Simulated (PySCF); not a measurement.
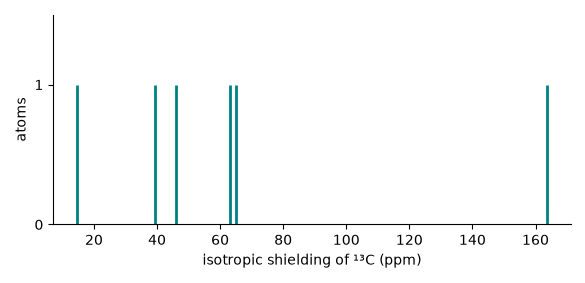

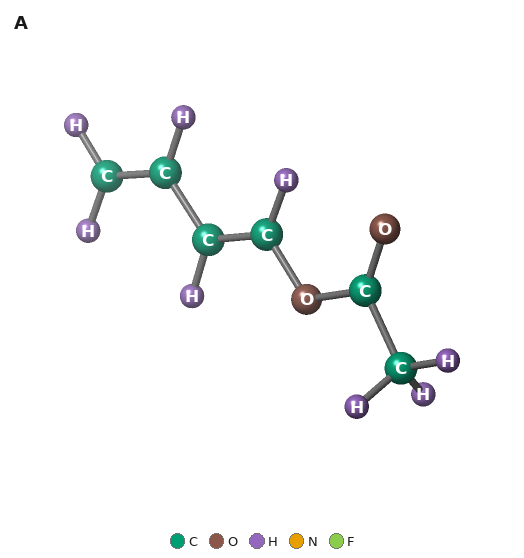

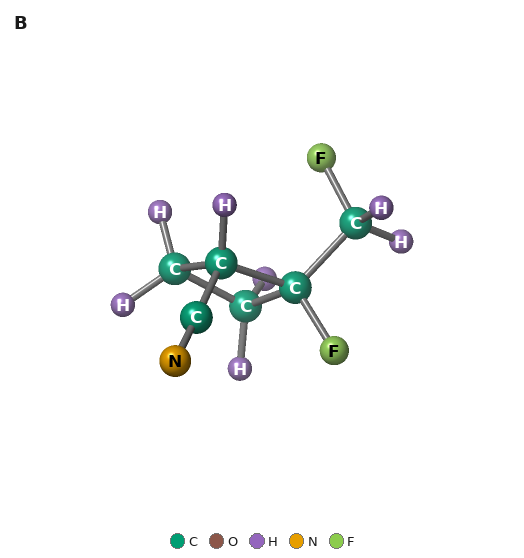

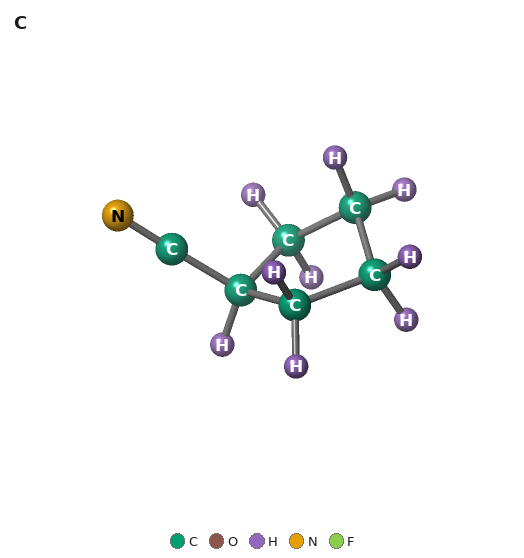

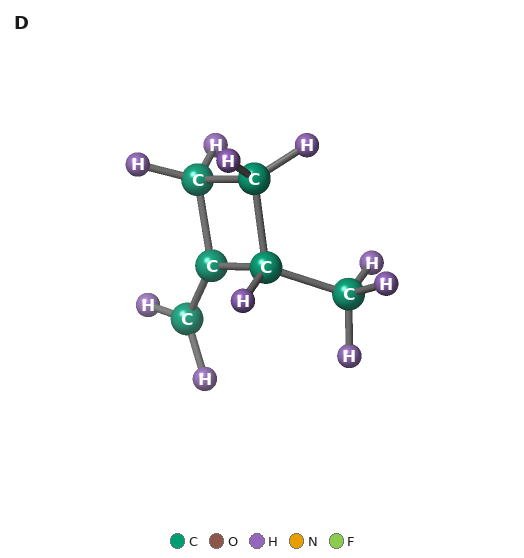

The sticks are computed shieldings of one of the molecules, for one fixed geometry (GFN2-xTB) with near-equal lines merged to their mean. Low shielding means a high chemical shift. Method: GIAO PBE0/pcSseg-1 NMR shielding, non-relativistic, gas phase (PySCF 2.14.0).

### Which molecule gives this pattern?

A, `C=C/C=C/OC(C)=O`. Its 6 C atoms give lines at 14.5, 39.3, 46.1, 63.0, 64.9, 163.7 ppm.

Run times: 4 timed runs behind this (PBE0/pcSseg-1 NMR shielding; inputs of 16 atoms) needed 16 to 32 s of wall time each, on one thread (processor not recorded).
